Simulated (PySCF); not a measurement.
# C₅H₉FOSi: a tour of settings, part 2 of 3

PySCF 2.14.0. Atoms count from 0. The steps go on from the part before.

### 4 Indirect couplings: OPBE/pcSseg-0 in chloroform

What the job is given:

```
{"job": {"kind": "j", "xc": "OPBE", "basis": "pcSseg-0", "solvent": "chloroform"}, "charge": 0, "multiplicity": 1}
C      2.899544     0.007950     0.185012
O      1.621515     0.565124     0.295563
Si     0.221521    -0.167975     0.656459
C     -0.627000    -1.175142    -0.730820
C     -1.909953    -0.435740    -0.966739
C     -2.101963     0.677806    -0.283232
F     -3.232228     1.416279    -0.426592
C     -1.095071     1.194920     0.683156
H      3.166079    -0.527985     1.097784
H      2.948501    -0.686323    -0.656179
H      3.607045     0.821317     0.024311
H      0.316320    -0.950496     1.894817
H     -0.845721    -2.210733    -0.467512
H     -0.052157    -1.212335    -1.659350
H     -2.630967    -0.811725    -1.675620
H     -0.733624     2.171741     0.360722
H     -1.558839     1.335346     1.658310
```

Level: OPBE/pcSseg-0 indirect spin-spin coupling, non-relativistic, IEF-PCM chloroform.

Log:

```text
coarse grid: 14808 points
cycle   1  E = -659.0048165547  dE =  8.680e-01  |g| = 8.039e-01  |ddm| = 4.555e+00
cycle   2  E = -658.6770125846  dE =  3.278e-01  |g| = 1.491e+00  |ddm| = 3.824e+00
cycle   3  E = -659.1277256597  dE = -4.507e-01  |g| = 2.017e-01  |ddm| = 3.025e+00
cycle   4  E = -659.1366522976  dE = -8.927e-03  |g| = 5.416e-02  |ddm| = 3.570e-01
cycle   5  E = -659.1371909494  dE = -5.387e-04  |g| = 2.093e-02  |ddm| = 7.213e-02
cycle   6  E = -659.1372858267  dE = -9.488e-05  |g| = 7.345e-03  |ddm| = 3.227e-02
cycle   7  E = -659.1372987401  dE = -1.291e-05  |g| = 2.397e-03  |ddm| = 1.122e-02
cycle   8  E = -659.1373001816  dE = -1.442e-06  |g| = 4.939e-04  |ddm| = 3.891e-03
final grid: 139128 points
cycle   9  E = -659.1121422994  dE = -6.419e-05  |g| = 1.249e-02  |ddm| = 4.099e-02
cycle  10  E = -659.1121008127  dE =  4.149e-05  |g| = 1.984e-02  |ddm| = 3.225e-02
cycle  11  E = -659.1121654432  dE = -6.463e-05  |g| = 2.641e-03  |ddm| = 2.288e-02
cycle  12  E = -659.1121670827  dE = -1.639e-06  |g| = 6.649e-04  |ddm| = 3.824e-03
cycle  13  E = -659.1121671720  dE = -8.937e-08  |g| = 2.795e-04  |ddm| = 9.644e-04
cycle  14  E = -659.1121671937  dE = -2.162e-08  |g| = 3.640e-05  |ddm| = 3.989e-04
cycle  15  E = -659.1121671939  dE = -2.672e-10  |g| = 1.288e-05  |ddm| = 7.669e-05
converged SCF energy = -659.1121671939

Indirect spin-spin couplings (Hz)
  i      j    bonds     total        FC       PSO       DSO        SD
  0 C    1 O    1     19.974    21.641    -1.522    -0.145         -
  0 C    2 Si   2      4.748     4.281     0.471     0.047    -0.050
  0 C    3 C    3     -0.237    -0.227     0.011    -0.021         -
  0 C    5 C    4      0.654     0.694     0.012    -0.052         -
  0 C    6 F    5      2.024     2.124     0.083    -0.203     0.020
  0 C    7 C    3      4.794     4.880    -0.012    -0.074         -
  0 C    8 H    1    132.435   130.998     0.563     0.874         -
  0 C    9 H    1    135.100   133.671     0.554     0.875         -
  0 C   10 H    1    148.870   147.531     0.499     0.841         -
  0 C   11 H    3      0.701     0.791     0.006    -0.096         -
  0 C   12 H    4     -0.184    -0.076     0.043    -0.152         -
  0 C   14 H    5     -0.183    -0.036     0.082    -0.229         -
  0 C   15 H    4     -0.440    -0.270     0.039    -0.209         -
  0 C   16 H    4     -0.161     0.061     0.079    -0.302         -
  1 O    2 Si   1    -53.906   -46.815    -7.136     0.077    -0.032
  1 O    3 C    2     -2.346    -2.289    -0.069     0.012         -
  1 O    4 C    3     -0.060    -0.117     0.033     0.025         -
  1 O    5 C    3     -3.743    -3.743    -0.012     0.012         -
  1 O    6 F    4     -6.291    -6.404    -0.045     0.102     0.056
  1 O    7 C    2    -17.694   -17.741     0.060    -0.013         -
  1 O    8 H    2     -1.320    -0.687    -0.695     0.062         -
  1 O    9 H    2     -1.791    -1.135    -0.715     0.059         -
  1 O   10 H    2    -10.545    -9.739    -0.845     0.039         -
  1 O   11 H    2     -3.950    -4.348     0.255     0.143         -
  1 O   12 H    3     -0.867    -1.051     0.005     0.178         -
  1 O   13 H    3     -1.065    -1.105     0.091    -0.051         -
  1 O   14 H    4     -0.355    -0.474    -0.040     0.158         -
  1 O   15 H    3     -2.095    -1.978     0.023    -0.140         -
  1 O   16 H    3     -1.781    -1.880    -0.026     0.124         -
  2 Si   3 C    1    -66.230   -66.416     1.406    -0.133    -1.088
  2 Si   4 C    2      2.758     2.559     0.189    -0.035     0.045
  2 Si   5 C    2    -26.658   -26.531    -0.018    -0.062    -0.047
  2 Si   6 F    3    -42.723   -44.111     1.450     0.166    -0.228
  2 Si   7 C    1    -92.887   -93.543     1.830    -0.140    -1.034
  2 Si   8 H    3     -2.108    -2.296     0.161     0.037    -0.010
  2 Si   9 H    3     -0.585    -0.724     0.092     0.072    -0.025
  2 Si  10 H    3    -16.794   -16.836    -0.179     0.362    -0.141
  2 Si  11 H    1   -283.809  -284.865     1.328    -0.515     0.243
  2 Si  12 H    2      7.652     7.468     0.301     0.020    -0.137
  2 Si  13 H    2     12.865    13.038     0.010     0.011    -0.194
  2 Si  14 H    3    -18.203   -18.462    -0.058     0.264     0.053
  2 Si  15 H    2     12.990    13.053     0.061     0.018    -0.142
  2 Si  16 H    2     10.602    10.416     0.334     0.004    -0.152
  3 C    4 C    1     63.812    64.396    -0.849     0.265         -
  3 C    5 C    2     12.252    12.172     0.031     0.048         -
  3 C    6 F    3     -0.479     2.600    -3.408    -0.284     0.614
  3 C    7 C    2      8.347     8.527    -0.205     0.024         -
  3 C    8 H    4      0.191     0.281     0.044    -0.134         -
  3 C    9 H    4      0.760     0.660    -0.049     0.149         -
  3 C   10 H    4     -0.152     0.007     0.077    -0.236         -
  3 C   11 H    2     10.215    10.378    -0.051    -0.112         -
  3 C   12 H    1    122.449   119.702     1.728     1.019         -
  3 C   13 H    1    119.708   116.916     1.746     1.045         -
  3 C   14 H    2     -0.816    -0.797     0.181    -0.200         -
  3 C   15 H    3     -1.270    -1.067     0.033    -0.236         -
  3 C   16 H    3      1.337     1.563     0.056    -0.282         -
  4 C    5 C    1    170.461   178.124    -7.982     0.320         -
  4 C    6 F    2     57.467    71.255   -23.578    -0.127     9.918
  4 C    7 C    2     15.715    16.025    -0.317     0.007         -
  4 C    8 H    5     -0.194    -0.021     0.048    -0.220         -
  4 C   11 H    3      0.938     1.180    -0.017    -0.225         -
  4 C   12 H    2    -11.814   -11.893     0.061     0.018         -
  4 C   13 H    2    -12.953   -13.078     0.091     0.034         -
  4 C   14 H    1    169.462   167.606     0.767     1.090         -
  4 C   15 H    3      7.193     7.450     0.036    -0.293         -
  4 C   16 H    3      6.247     6.512     0.067    -0.333         -
  5 C    6 F    1   -508.787  -503.374    -9.062     1.124     2.524
  5 C    7 C    1     74.875    76.059    -1.517     0.333         -
  5 C    8 H    5     -0.234    -0.072     0.043    -0.205         -
  5 C   11 H    3      3.631     3.819    -0.025    -0.163         -
  5 C   12 H    3      9.586     9.787     0.035    -0.236         -
  5 C   13 H    3     10.379    10.580    -0.014    -0.187         -
  5 C   14 H    2     -9.593    -8.072    -1.287    -0.234         -
  5 C   15 H    2    -15.350   -15.399    -0.114     0.164         -
  5 C   16 H    2    -14.786   -14.819    -0.119     0.153         -
  6 F    7 C    2     36.277    40.438    -5.229     0.001     1.067
  6 F    8 H    6     -0.551    -0.144     0.310    -0.760     0.043
  6 F    9 H    6     -0.342     0.009     0.312    -0.642    -0.022
  6 F   10 H    6     -0.464    -0.150     0.316    -0.626    -0.003
  6 F   11 H    4      1.916     2.577     0.373    -0.962    -0.072
  6 F   12 H    4      7.711     8.587     0.333    -1.140    -0.069
  6 F   13 H    4     10.081    10.900     0.334    -1.100    -0.052
  6 F   14 H    3      1.892     6.795    -3.866    -0.097    -0.941
  6 F   15 H    3     -3.310    -4.285     1.099    -0.090    -0.035
  6 F   16 H    3      0.248    -0.423     0.799     0.009    -0.137
  7 C    8 H    4     -0.530    -0.348     0.056    -0.238         -
  7 C    9 H    4     -0.322    -0.124     0.053    -0.251         -
  7 C   10 H    4     -0.532    -0.383     0.045    -0.194         -
  7 C   11 H    2      7.112     7.310    -0.049    -0.150         -
  7 C   12 H    3      0.266     0.479     0.069    -0.282         -
  7 C   13 H    3     -1.435    -1.245     0.035    -0.226         -
  7 C   14 H    3      5.516     5.810     0.160    -0.454         -
  7 C   15 H    1    126.504   123.677     1.683     1.144         -
  7 C   16 H    1    120.257   117.361     1.775     1.121         -
  8 H    9 H    2    -12.287   -11.125     1.005    -2.167         -
  8 H   10 H    2    -13.027   -11.735     1.042    -2.334         -
  8 H   11 H    4      1.018     0.434    -0.376     0.961         -
  8 H   12 H    5     -0.296     0.006     0.099    -0.401         -
  8 H   13 H    5     -0.389    -0.034     0.144    -0.499         -
  8 H   14 H    6     -0.573     0.007     0.338    -0.917         -
  8 H   15 H    5     -0.647    -0.001     0.250    -0.896         -
  8 H   16 H    5     -0.508     0.039     0.194    -0.740         -
  9 H   10 H    2    -12.768   -11.482     1.044    -2.330         -
  9 H   11 H    4     -0.293     0.268     0.135    -0.696         -
  9 H   13 H    5      0.814    -0.012    -0.553     1.379         -
  9 H   14 H    6     -0.276     0.034     0.207    -0.517         -
  9 H   15 H    5     -0.603    -0.009     0.217    -0.812         -
  9 H   16 H    5     -0.863    -0.017     0.372    -1.218         -
 10 H   11 H    4     -1.264    -0.319     0.409    -1.354         -
 10 H   12 H    5     -0.694     0.025     0.381    -1.100         -
 10 H   13 H    5     -0.360     0.011     0.171    -0.542         -
 10 H   14 H    6     -0.521     0.026     0.323    -0.870         -
 10 H   15 H    5     -0.257    -0.007     0.028    -0.279         -
 10 H   16 H    5     -0.622     0.001     0.285    -0.909         -
 11 H   12 H    3      1.945     1.737    -0.188     0.396         -
 11 H   13 H    3     -0.285     0.967     0.400    -1.653         -
 11 H   14 H    4      0.271     1.134     0.459    -1.322         -
 11 H   15 H    3      0.080     1.417     0.427    -1.764         -
 11 H   16 H    3      2.586     2.438    -0.173     0.321         -
 12 H   13 H    2    -16.761   -16.204     1.044    -1.601         -
 12 H   14 H    3      2.640     2.811     0.193    -0.365         -
 12 H   15 H    4      0.725     1.843     0.646    -1.764         -
 12 H   16 H    4     -0.305     0.414     0.368    -1.087         -
 13 H   14 H    3      2.371     2.614     0.248    -0.490         -
 13 H   15 H    4      0.380     0.914     0.261    -0.796         -
 13 H   16 H    4      0.821     1.938     0.644    -1.761         -
 14 H   15 H    4     -2.898    -1.904     0.668    -1.662         -
 14 H   16 H    4     -2.767    -1.735     0.689    -1.721         -
 15 H   16 H    2    -16.662   -16.319     1.102    -1.444         -
```

Wall time 37 s (1 thread, shared host).

This basis has no tight s functions, so the Fermi-contact terms are rough.

A choice of the couplings up to four bonds, sorted by the number of bonds, with means over like pairs; isotopes 13C, 19F, 1H, 17O, 29Si:

| pair | bonds | J (Hz) | Fermi contact (Hz) | dihedral (°) |
| --- | --- | --- | --- | --- |
| C5–F6 | 1 | -508.8 | -503.4 | – |
| Si2–H11 | 1 | -283.8 | -284.9 | – |
| C4–C5 | 1 | 170.5 | 178.1 | – |
| C4–H14 | 1 | 169.5 | 167.6 | – |
| C0–H8 | 1 | 138.8 | 137.4 | – |
| C7–H15 | 1 | 126.5 | 123.7 | – |
| C3–H12 | 1 | 122.4 | 119.7 | – |
| C7–H16 | 1 | 120.3 | 117.4 | – |
| C3–H13 | 1 | 119.7 | 116.9 | – |
| C4–F6 | 2 | 57.5 | 71.3 | – |
| F6–C7 | 2 | 36.3 | 40.4 | – |
| Si2–C5 | 2 | -26.7 | -26.5 | – |
| O1–C7 | 2 | -17.7 | -17.7 | – |
| H12–H13 | 2 | -16.8 | -16.2 | – |
| H15–H16 | 2 | -16.7 | -16.3 | – |
| C4–C7 | 2 | 15.7 | 16.0 | – |
| C5–H15 | 2 | -15.3 | -15.4 | – |
| C5–H16 | 2 | -14.8 | -14.8 | – |
| Si2–F6 | 3 | -42.7 | -44.1 | 176 |
| Si2–H14 | 3 | -18.2 | -18.5 | -177 |
| C5–H13 | 3 | 10.4 | 10.6 | -118 |
| C5–H12 | 3 | 9.6 | 9.8 | 126 |
| C4–H15 | 3 | 7.2 | 7.5 | 118 |
| Si2–H8 | 3 | -6.5 | -6.6 | – |
| C4–H16 | 3 | 6.2 | 6.5 | -125 |
| C7–H14 | 3 | 5.5 | 5.8 | -179 |
| C0–C7 | 3 | 4.8 | 4.9 | 178 |
| F6–H13 | 4 | 10.1 | 10.9 | – |
| F6–H12 | 4 | 7.7 | 8.6 | – |
| O1–F6 | 4 | -6.3 | -6.4 | – |
| H14–H15 | 4 | -2.9 | -1.9 | – |
| H14–H16 | 4 | -2.8 | -1.7 | – |
| F6–H11 | 4 | 1.9 | 2.6 | – |

The spin-dipole term was solved for some atoms only; pairs without it lack that part.

The response was solved for the nuclei of C, F, H, Si alone, so couplings that need other nuclei can be missing.

Quadrupole couplings from the field gradients of the same density:

| atom | isotope | eQq/h (MHz) | η |
| --- | --- | --- | --- |
| O1 | 17O | -11.2 | 0.42 |

Joined with the shifts from before (PBE0/pcSseg-1, scaled to CDCl3 for protons on carbon, raw for the others), the couplings predict the line list below for 400 MHz.

¹H NMR δ 5.38 (td, J = 2.3, 1.9 Hz, 1H), 5.12 (quint of d, J = 2.7, 1.9 Hz, 1H), 3.75 (s, 3H), 1.84 (m, 1H), 1.72 (m, 1H), 1.69 (ddd, J = 16.8, 10.1, 2.4 Hz, 1H), 1.49 (ddt, J = 16.8, 7.7, 2.3 Hz, 1H).

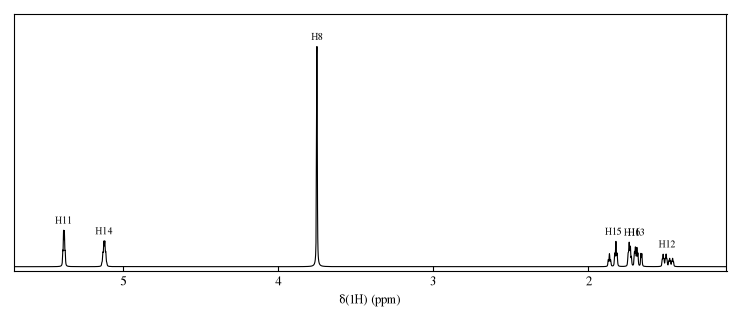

Simulated proton spectrum at 400 MHz, by exact diagonalisation of each spin system; lines 1.2 Hz wide, exchangeable protons uncoupled.

(Part 2 of 3 ends here.)
